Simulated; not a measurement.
# Filling a hard-walled sphere of radius 4.81 bohr*, 16 to 23 electrons, part 2 of 2

a radial solver, non-relativistic spin-polarised Kohn-Sham, exchange-only LDA, spherically averaged shells.

## 6. Electron number 20

Candidate: add 1f up. Settings:

```ini
kind = hard wall
xc = LDAX
radius = 4.81  # bohr
z = 0  # e
electrons = 20
background = 0  # e
configuration = 1s2 1p6 1d10 1f(up 2, down 0)
```

From the run's result record (rounded, not every field):

```text
{
  "status": "converged",
  "energy_total [hartree]": 62.4532919,
  "energy_kinetic [hartree]": 14.96661,
  "energy_external [hartree]": 0.0,
  "energy_hartree [hartree]": 53.25877,
  "energy_xc [hartree]": -5.772085,
  "energy_background [hartree]": 0.0,
  "orbitals [level, occupation, hartree, mean radius in bohr]": [
    ["1s up", 1, 5.44278, 3.31218],
    ["1p up", 3, 5.54935, 3.41627],
    ["1d up", 5, 5.73782, 3.5111],
    ["1f up", 2, 5.99838, 3.59301],
    ["1s down", 1, 5.46675, 3.29852],
    ["1p down", 3, 5.57462, 3.40871],
    ["1d down", 5, 5.76415, 3.50679]
  ],
  "r2_mean [bohr^2]": 12.4009,
  "mag [bohr magneton]": 2,
  "err": 1.2e-09
}
```

Candidate: add 1f down. Changed: configuration = 1s2 1p6 1d10 1f(up 1, down 1).

Result:

```text
{
  "status": "converged",
  "energy_total [hartree]": 62.4668265,
  "energy_kinetic [hartree]": 14.96686,
  "energy_external [hartree]": 0.0,
  "energy_hartree [hartree]": 53.25838,
  "energy_xc [hartree]": -5.758416,
  "energy_background [hartree]": 0.0,
  "orbitals [level, occupation, hartree, mean radius in bohr]": [
    ["1s up", 1, 5.45435, 3.30572],
    ["1p up", 3, 5.56153, 3.4127],
    ["1d up", 5, 5.7505, 3.50907],
    ["1f up", 1, 6.01142, 3.59186],
    ["1s down", 1, 5.45435, 3.30572],
    ["1p down", 3, 5.56153, 3.4127],
    ["1d down", 5, 5.7505, 3.50907],
    ["1f down", 1, 6.01142, 3.59186]
  ],
  "r2_mean [bohr^2]": 12.40116,
  "mag [bohr magneton]": 0,
  "err": 1.6e-09
}
```

Candidate: add 2s up. Changed: configuration = 1s2 1p6 1d10 2s(up 1, down 0) 1f(up 1, down 0).

Result:

```text
{
  "status": "converged",
  "energy_total [hartree]": 62.7096115,
  "energy_kinetic [hartree]": 14.83975,
  "energy_external [hartree]": 0.0,
  "energy_hartree [hartree]": 53.57684,
  "energy_xc [hartree]": -5.706979,
  "energy_background [hartree]": 0.0,
  "orbitals [level, occupation, hartree, mean radius in bohr]": [
    ["1s up", 1, 5.46469, 3.33423],
    ["1p up", 3, 5.56936, 3.43214],
    ["1d up", 5, 5.75574, 3.52238],
    ["2s up", 1, 6.28885, 2.12966],
    ["1f up", 1, 6.01438, 3.60114],
    ["1s down", 1, 5.48813, 3.36388],
    ["1p down", 3, 5.58974, 3.44359],
    ["1d down", 5, 5.77442, 3.52668]
  ],
  "r2_mean [bohr^2]": 12.15409,
  "mag [bohr magneton]": 2,
  "err": 1.8e-09
}
```

Candidate: move 1f up to 1f down: the same state as a run above.

| candidate | configuration | above the lowest (hartree*) |
| --- | --- | --- |
| add 1f up | 1s2 1p6 1d10 1f(up 2, down 0) | lowest |
| add 1f down | 1s2 1p6 1d10 1f(up 1, down 1) | 0.0135 |
| add 2s up | 1s2 1p6 1d10 2s(up 1, down 0) 1f(up 1, down 0) | 0.256 |
| move 1f up to 1f down | 1s2 1p6 1d10 1f(up 1, down 1) | 0.0135 |

Lowest: 1s2 1p6 1d10 1f(up 2, down 0).

From the same record, its empty bound levels (hartree) and its density (bohr, e/bohr³):

```text
empty: [["2s up", 6.2558], ["2p up", 6.6185], ["1g up", 6.3251], ["2d up", 7.0542], ["2s down", 6.2633], ["1f down", 6.0255], ["2p down", 6.6297], ["1g down", 6.3527], ["2d down", 7.0682]]
r: [0.1409, 0.3801, 0.6193, 0.8584, 1.098, 1.337, 1.576, 1.815, 2.054, 2.294, 2.533, 2.772, 3.011, 3.25, 3.49, 3.729, 3.968, 4.207, 4.446, 4.686]
n: [0.001758, 0.002017, 0.002578, 0.003566, 0.005181, 0.007683, 0.01141, 0.01674, 0.02404, 0.03357, 0.04513, 0.05802, 0.07062, 0.08023, 0.08342, 0.07713, 0.06067, 0.0375, 0.01514, 0.001789]
```

## 7. 21 electrons

Candidate: add 1f up. Settings:

```ini
kind = hard wall
xc = LDAX
radius = 4.81  # bohr
z = 0  # e
electrons = 21
background = 0  # e
configuration = 1s2 1p6 1d10 1f(up 3, down 0)
```

From the run's result record (rounded, not every field):

```text
{
  "status": "converged",
  "energy_total [hartree]": 68.5720779,
  "energy_kinetic [hartree]": 16.26244,
  "energy_external [hartree]": 0.0,
  "energy_hartree [hartree]": 58.48572,
  "energy_xc [hartree]": -6.176078,
  "energy_background [hartree]": 0.0,
  "orbitals [level, occupation, hartree, mean radius in bohr]": [
    ["1s up", 1, 5.68884, 3.33139],
    ["1p up", 3, 5.79379, 3.43028],
    ["1d up", 5, 5.98046, 3.52183],
    ["1f up", 3, 6.23924, 3.60153],
    ["1s down", 1, 5.72381, 3.31241],
    ["1p down", 3, 5.83055, 3.41974],
    ["1d down", 5, 6.01869, 3.51581]
  ],
  "r2_mean [bohr^2]": 12.51162,
  "mag [bohr magneton]": 3,
  "err": 1.4e-09
}
```

Candidate: add 1f down. Changed: configuration = 1s2 1p6 1d10 1f(up 2, down 1).

Result:

```text
{
  "status": "converged",
  "energy_total [hartree]": 68.5982246,
  "energy_kinetic [hartree]": 16.26285,
  "energy_external [hartree]": 0.0,
  "energy_hartree [hartree]": 58.48506,
  "energy_xc [hartree]": -6.149684,
  "energy_background [hartree]": 0.0,
  "orbitals [level, occupation, hartree, mean radius in bohr]": [
    ["1s up", 1, 5.69975, 3.3257],
    ["1p up", 3, 5.80523, 3.42712],
    ["1d up", 5, 5.99234, 3.52003],
    ["1f up", 2, 6.25144, 3.60052],
    ["1s down", 1, 5.71137, 3.31942],
    ["1p down", 3, 5.81744, 3.42364],
    ["1d down", 5, 6.00504, 3.51805],
    ["1f down", 1, 6.26449, 3.59938]
  ],
  "r2_mean [bohr^2]": 12.51204,
  "mag [bohr magneton]": 1,
  "err": 1.2e-09
}
```

Candidate: add 2s up. Changed: configuration = 1s2 1p6 1d10 2s(up 1, down 0) 1f(up 2, down 0).

Result:

```text
{
  "status": "converged",
  "energy_total [hartree]": 68.844135,
  "energy_kinetic [hartree]": 16.13623,
  "energy_external [hartree]": 0.0,
  "energy_hartree [hartree]": 58.80947,
  "energy_xc [hartree]": -6.101569,
  "energy_background [hartree]": 0.0,
  "orbitals [level, occupation, hartree, mean radius in bohr]": [
    ["1s up", 1, 5.71009, 3.35297],
    ["1p up", 3, 5.81321, 3.44594],
    ["1d up", 5, 5.99783, 3.53299],
    ["2s up", 1, 6.54523, 2.12715],
    ["1f up", 2, 6.25473, 3.60958],
    ["1s down", 1, 5.74489, 3.37654],
    ["1p down", 3, 5.84554, 3.45416],
    ["1d down", 5, 6.02893, 3.53553]
  ],
  "r2_mean [bohr^2]": 12.27389,
  "mag [bohr magneton]": 3,
  "err": 2e-09
}
```

Candidate: move 1f up to 1f down: the same state as a run above.

| candidate | configuration | above the lowest (hartree*) |
| --- | --- | --- |
| add 1f up | 1s2 1p6 1d10 1f(up 3, down 0) | lowest |
| add 1f down | 1s2 1p6 1d10 1f(up 2, down 1) | 0.0261 |
| add 2s up | 1s2 1p6 1d10 2s(up 1, down 0) 1f(up 2, down 0) | 0.272 |
| move 1f up to 1f down | 1s2 1p6 1d10 1f(up 2, down 1) | 0.0261 |

Lowest: 1s2 1p6 1d10 1f(up 3, down 0).

## 8. 22 electrons

Candidate: add 1f up. Settings:

```ini
kind = hard wall
xc = LDAX
radius = 4.81  # bohr
z = 0  # e
electrons = 22
background = 0  # e
configuration = 1s2 1p6 1d10 1f(up 4, down 0)
```

From the run's result record (rounded, not every field):

```text
{
  "status": "converged",
  "energy_total [hartree]": 74.9318502,
  "energy_kinetic [hartree]": 17.57004,
  "energy_external [hartree]": 0.0,
  "energy_hartree [hartree]": 63.95415,
  "energy_xc [hartree]": -6.592343,
  "energy_background [hartree]": 0.0,
  "orbitals [level, occupation, hartree, mean radius in bohr]": [
    ["1s up", 1, 5.93482, 3.34951],
    ["1p up", 3, 6.03826, 3.44363],
    ["1d up", 5, 6.22324, 3.53212],
    ["1f up", 4, 6.48033, 3.60974],
    ["1s down", 1, 5.98026, 3.32598],
    ["1p down", 3, 6.0859, 3.4305],
    ["1d down", 5, 6.27269, 3.52462]
  ],
  "r2_mean [bohr^2]": 12.61522,
  "mag [bohr magneton]": 4,
  "err": 8.1e-10
}
```

Candidate: add 1f down. Changed: configuration = 1s2 1p6 1d10 1f(up 3, down 1).

Result:

```text
{
  "status": "converged",
  "energy_total [hartree]": 74.9698335,
  "energy_kinetic [hartree]": 17.57057,
  "energy_external [hartree]": 0.0,
  "energy_hartree [hartree]": 63.95328,
  "energy_xc [hartree]": -6.554013,
  "energy_background [hartree]": 0.0,
  "orbitals [level, occupation, hartree, mean radius in bohr]": [
    ["1s up", 1, 5.94516, 3.34444],
    ["1p up", 3, 6.04907, 3.44081],
    ["1d up", 5, 6.23444, 3.53052],
    ["1f up", 3, 6.49182, 3.60884],
    ["1s down", 1, 5.96777, 3.33281],
    ["1p down", 3, 6.07278, 3.43432],
    ["1d down", 5, 6.25904, 3.52682],
    ["1f down", 1, 6.51708, 3.60673]
  ],
  "r2_mean [bohr^2]": 12.61573,
  "mag [bohr magneton]": 2,
  "err": 1.9e-09
}
```

Candidate: add 2s up. Changed: configuration = 1s2 1p6 1d10 2s(up 1, down 0) 1f(up 3, down 0).

Result:

```text
{
  "status": "converged",
  "energy_total [hartree]": 75.2191697,
  "energy_kinetic [hartree]": 17.4446,
  "energy_external [hartree]": 0.0,
  "energy_hartree [hartree]": 64.28352,
  "energy_xc [hartree]": -6.508943,
  "energy_background [hartree]": 0.0,
  "orbitals [level, occupation, hartree, mean radius in bohr]": [
    ["1s up", 1, 5.95548, 3.37062],
    ["1p up", 3, 6.05716, 3.45906],
    ["1d up", 5, 6.24014, 3.54316],
    ["2s up", 1, 6.8014, 2.1251],
    ["1f up", 3, 6.49538, 3.61771],
    ["1s down", 1, 6.00103, 3.38886],
    ["1p down", 3, 6.10077, 3.46446],
    ["1d down", 5, 6.2829, 3.54414]
  ],
  "r2_mean [bohr^2]": 12.38584,
  "mag [bohr magneton]": 4,
  "err": 1.1e-09
}
```

Candidate: move 1f up to 1f down: the same state as a run above.

| candidate | configuration | above the lowest (hartree*) |
| --- | --- | --- |
| add 1f up | 1s2 1p6 1d10 1f(up 4, down 0) | lowest |
| add 1f down | 1s2 1p6 1d10 1f(up 3, down 1) | 0.0380 |
| add 2s up | 1s2 1p6 1d10 2s(up 1, down 0) 1f(up 3, down 0) | 0.287 |
| move 1f up to 1f down | 1s2 1p6 1d10 1f(up 3, down 1) | 0.0380 |

Kept: 1s2 1p6 1d10 1f(up 4, down 0).

## 9. N = 23

Candidate: add 1f up. Settings:

```ini
kind = hard wall
xc = LDAX
radius = 4.81  # bohr
z = 0  # e
electrons = 23
background = 0  # e
configuration = 1s2 1p6 1d10 1f(up 5, down 0)
```

From the run's result record (rounded, not every field):

```text
{
  "status": "converged",
  "energy_total [hartree]": 81.5327938,
  "energy_kinetic [hartree]": 18.8895,
  "energy_external [hartree]": 0.0,
  "energy_hartree [hartree]": 69.6635,
  "energy_xc [hartree]": -7.020205,
  "energy_background [hartree]": 0.0,
  "orbitals [level, occupation, hartree, mean radius in bohr]": [
    ["1s up", 1, 6.18067, 3.36667],
    ["1p up", 3, 6.28271, 3.4564],
    ["1d up", 5, 6.46609, 3.54201],
    ["1f up", 5, 6.72157, 3.61767],
    ["1s down", 1, 6.23611, 3.33922],
    ["1p down", 3, 6.3407, 3.441],
    ["1d down", 5, 6.52619, 3.5332]
  ],
  "r2_mean [bohr^2]": 12.71255,
  "mag [bohr magneton]": 5,
  "err": 9e-10
}
```

Candidate: add 1f down. Changed: configuration = 1s2 1p6 1d10 1f(up 4, down 1).

Result:

```text
{
  "status": "converged",
  "energy_total [hartree]": 81.5819508,
  "energy_kinetic [hartree]": 18.89009,
  "energy_external [hartree]": 0.0,
  "energy_hartree [hartree]": 69.66247,
  "energy_xc [hartree]": -6.970614,
  "energy_background [hartree]": 0.0,
  "orbitals [level, occupation, hartree, mean radius in bohr]": [
    ["1s up", 1, 6.19052, 3.36213],
    ["1p up", 3, 6.29298, 3.45385],
    ["1d up", 5, 6.4767, 3.54057],
    ["1f up", 4, 6.73245, 3.61686],
    ["1s down", 1, 6.22359, 3.34589],
    ["1p down", 3, 6.32756, 3.44475],
    ["1d down", 5, 6.51253, 3.53537],
    ["1f down", 1, 6.76919, 3.61389]
  ],
  "r2_mean [bohr^2]": 12.71311,
  "mag [bohr magneton]": 3,
  "err": 1.6e-09
}
```

Candidate: add 2s up. Changed: configuration = 1s2 1p6 1d10 2s(up 1, down 0) 1f(up 4, down 0).

Result:

```text
{
  "status": "converged",
  "energy_total [hartree]": 81.8349587,
  "energy_kinetic [hartree]": 18.76491,
  "energy_external [hartree]": 0.0,
  "energy_hartree [hartree]": 69.99841,
  "energy_xc [hartree]": -6.928363,
  "energy_background [hartree]": 0.0,
  "orbitals [level, occupation, hartree, mean radius in bohr]": [
    ["1s up", 1, 6.2008, 3.38732],
    ["1p up", 3, 6.30114, 3.47161],
    ["1d up", 5, 6.48256, 3.55293],
    ["2s up", 1, 7.05733, 2.12345],
    ["1f up", 4, 6.73623, 3.62556],
    ["1s down", 1, 6.25658, 3.40084],
    ["1p down", 3, 6.35543, 3.47448],
    ["1d down", 5, 6.53636, 3.55252]
  ],
  "r2_mean [bohr^2]": 12.49092,
  "mag [bohr magneton]": 5,
  "err": 1.2e-09
}
```

Candidate: move 1f up to 1f down: the same state as a run above.

| candidate | configuration | above the lowest (hartree*) |
| --- | --- | --- |
| add 1f up | 1s2 1p6 1d10 1f(up 5, down 0) | lowest |
| add 1f down | 1s2 1p6 1d10 1f(up 4, down 1) | 0.0492 |
| add 2s up | 1s2 1p6 1d10 2s(up 1, down 0) 1f(up 4, down 0) | 0.302 |
| move 1f up to 1f down | 1s2 1p6 1d10 1f(up 4, down 1) | 0.0492 |

Kept: 1s2 1p6 1d10 1f(up 5, down 0).

## 10. Trends over these counts

| N | configuration | unpaired | chemical potential (hartree*) | addition energy (hartree*) | rms radius (bohr*) |
| --- | --- | --- | --- | --- | --- |
| 16 | 1s2 1p6 1d(up 5, down 3) | 2 | 4.645 | 0.243 | 3.45 |
| 17 | 1s2 1p6 1d(up 5, down 4) | 1 | 4.888 | 0.243 | 3.47 |
| 18 | 1s2 1p6 1d10 | 0 | 5.132 | 0.506 | 3.49 |
| 19 | 1s2 1p6 1d10 1f(up 1, down 0) | 1 | 5.638 | 0.240 | 3.50 |
| 20 | 1s2 1p6 1d10 1f(up 2, down 0) | 2 | 5.878 | 0.241 | 3.52 |
| 21 | 1s2 1p6 1d10 1f(up 3, down 0) | 3 | 6.119 | 0.241 | 3.54 |
| 22 | 1s2 1p6 1d10 1f(up 4, down 0) | 4 | 6.360 | 0.241 | 3.55 |
| 23 | 1s2 1p6 1d10 1f(up 5, down 0) | 5 | 6.601 | - | 3.57 |

Chemical potential E(N) - E(N-1); addition energy E(N+1) + E(N-1) - 2E(N).

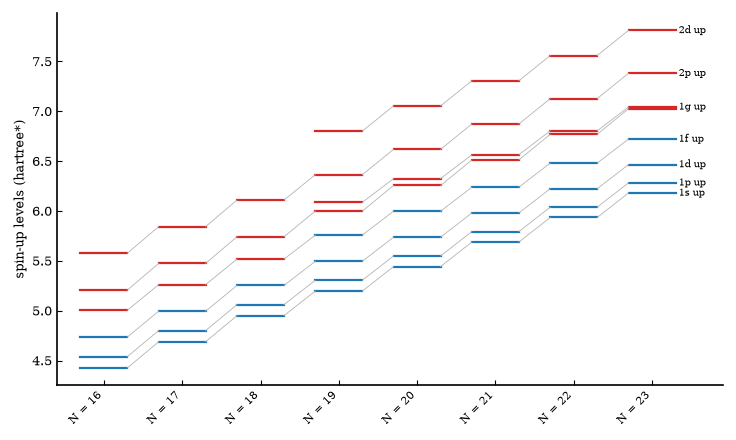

Spin-up levels of the kept configurations; wholly or partly filled blue, empty red.

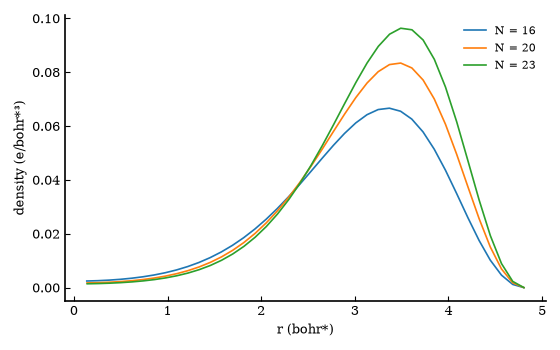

Electron densities along the radius.

## 11. Results

The summary covers parts 1 to 2.

```
                quantity                                       value
      closed shells at N                                          18
 largest addition energy  0.506 hartree* at N = 18 (of N = 16 to 22)
 most unpaired electrons                                 5 at N = 23
polarisability at N = 18                                56.96 bohr*³
 configuration at N = 23               1s2 1p6 1d10 1f(up 5, down 0)
```

In words: All occupied shells are full at N = 18, and the second difference peaks there. The largest moment in range is 5, first at N = 23: exchange favours parallel spins in open shells. Only a few candidates are tried at each count, so a lower state may have been missed.
